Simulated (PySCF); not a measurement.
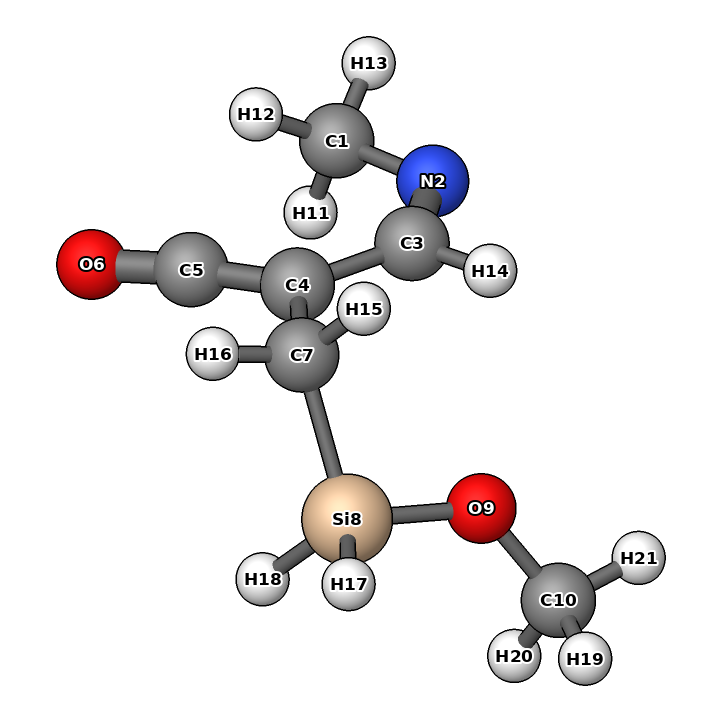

The thickness of each stick grows with its Mayer bond order. Computed geometry: GFN2-xTB optimisation. No frequency run is at hand to confirm it as a minimum. Method: PBE0/pcSseg-1 (PySCF 2.14.0).

**Which bond between heavy atoms has the highest Mayer bond order?**

C5–O6, 2.13, at a length of 1.169 Å.

List the Mayer bond orders of C1–N2, N2–C3, C3–C4, C4–C5, C4–C7, C5–O6, C7–Si8, Si8–O9, O9–C10 (bonds between heavy atoms, one of each equivalent set).

```csv
bond,Mayer order,length (Å)
C1–N2,0.99,1.425
N2–C3,1.96,1.262
C3–C4,1.02,1.455
C4–C5,1.63,1.306
C4–C7,0.99,1.517
C5–O6,2.13,1.169
C7–Si8,0.89,1.903
Si8–O9,0.98,1.617
O9–C10,0.89,1.396
```

The geometry is semi-empirical. Around Si such bond lengths and angles can be off by a tenth of an ångström or more and by several degrees, and values that hang on the shape move with them.

The PBE0/pcSseg-1 NMR shielding run behind this (21 atoms in its input) took 2 min (wall time) on one thread of Arm Neoverse N1, with a peak memory of 1.1 GiB. The host was shared, so the time is rough.
